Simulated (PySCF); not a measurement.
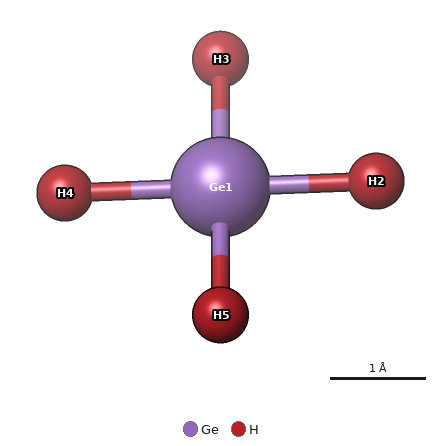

The structure as given in the input (ball-and-stick view, seen at a tilt; atoms are numbered from 1 in the order of the input). Sticks mark near contacts.

# Run report: GeH4, frequency calculation

GeH4, computed with RKS-based PBE, Ge def2-TZVP, H def2-TZVP; non-relativistic Hamiltonian; density fitting (PySCF 2.14.0).

**Input file**
```python
from pyscf import gto, scf, dft
mol = gto.M(atom='''
Ge     0.000000     0.000000     0.000000
H      1.642089    -0.000000     0.000000
H     -0.000000     1.642089     0.000000
H     -1.642089     0.000000     0.000000
H      0.000000    -1.642089     0.000000''',
    basis={'Ge': 'def2-TZVP', 'H': 'def2-TZVP'},
    charge=0, spin=0)
mf = dft.RKS(mol, xc='PBE')
mf.grids.atom_grid = (75, 302)
aux = {'Ge': 'def2-universal-JKFIT', 'H': 'def2-universal-JKFIT'}
mf = mf.density_fit(auxbasis=aux)
mf.conv_tol = 1e-09
mf.diis_space = 10
mf.max_cycle = 60
mf.verbose = 4
mf.kernel()
```

The script is an equivalent of the set-up of the self-consistent field. The run itself was carried out by a driver, which started from the orbitals of the step before it where there was one and computed the further properties.

Launch command:
```bash
OMP_NUM_THREADS=2 python axn.py task.json out
```

**What the program printed**
```
init E= -2078.90726025963
  HOMO = -0.176896367950543  LUMO = -0.17051458932456  gap/eV = 0.17366
cycle= 1 E= -2078.90726025963  delta_E= 4.09e-12  |g|= 2.22e-06  |ddm|= 3.52e-06
  HOMO = -0.176896488070844  LUMO = -0.170514912825707  gap/eV = 0.17365
Extra cycle  E= -2078.90726025963  delta_E= -1.36e-12  |g|= 3.42e-06  |ddm|= 4.78e-06
converged SCF energy = -2078.90726025963
```

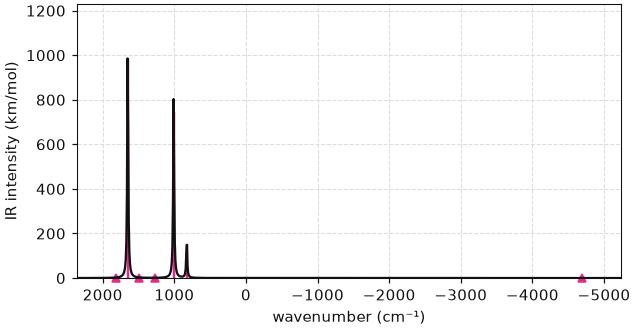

Harmonic infrared spectrum, unscaled: sticks (degenerate modes added up, dark ones marked on the axis) with a Lorentzian envelope of 16 cm⁻¹ full width, scaled to the tallest stick; imaginary modes are drawn at negative wavenumbers. 9 modes from 4689i to 1812 cm⁻¹, 1 imaginary beyond 8i (4689i cm⁻¹): a first-order saddle point, if the geometry is stationary. The strongest line is at 1651 cm⁻¹ (985 km/mol). All modes, in cm⁻¹ (km/mol): 4689i (0.0), 827 (153), 1009 (373), 1009 (373), 1270 (0.0), 1491 (0.0), 1651 (493), 1651 (493), 1812 (0.0).

**Key numbers**

- outcome: converged
- total energy: −2078.907260 hartree
- HOMO: −4.81 eV
- LUMO: −4.64 eV
- zero-point energy: 0.024423 hartree
- dipole moment: 0.00 D
- wavenumbers, lowest and highest: 4689i and 1812 cm⁻¹
- hardware: 2 threads of Arm Neoverse V2, 128 GiB of memory available, shared host
- wall time: 10 s (CPU time 18 s)
- peak memory: 0.98 GiB
